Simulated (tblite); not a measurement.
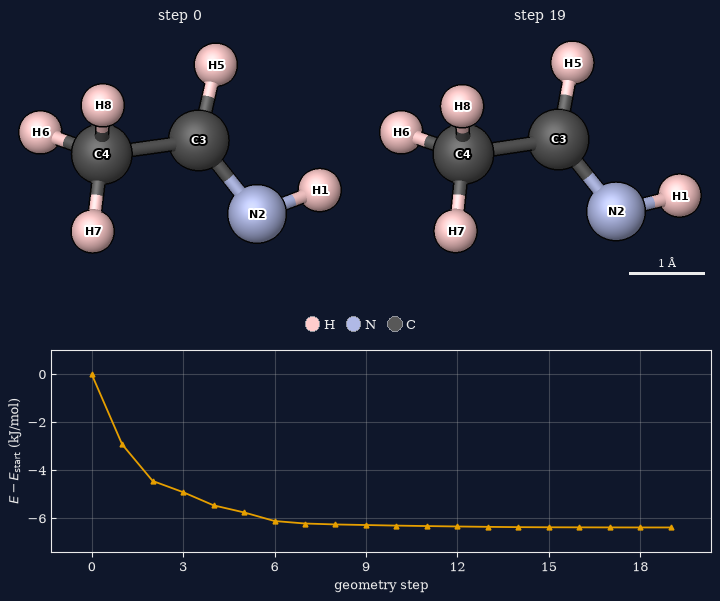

First and last geometry of a relaxation of C2H5N, with the history of the run. The picture is a ball-and-stick view, seen from a free direction.

All numbers below come from GFN2-xTB geometry optimisation, gas phase in tblite 0.8.0. 

Question: What do the curves and the structures tell?

Answer: It converged. After 19 geometry steps the energy has fallen by 6.38 kJ/mol. The largest move after the best rigid fit is that of H1, 0.075 Å. By element the largest moves are H 0.075 Å, N 0.038 Å, C 0.022 Å. Among the contacts that change: N2–C3 1.279 → 1.253 Å, H1–N2 1.039 → 1.018 Å, C3–C4 1.504 → 1.488 Å, C4–H8 1.102 → 1.089 Å. Bond angles that change, for instance: H1–N2–C3 109.9° → 115.9°, N2–C3–H5 122.1° → 124.7°, C4–C3–H5 116.8° → 114.6°.

The GFN2-xTB geometry optimisation behind this (8 atoms in its input) took 0.08 s (wall time) on one thread of Intel Xeon Platinum 8488C, with a peak memory of 0.17 GiB. The host was shared with other jobs.
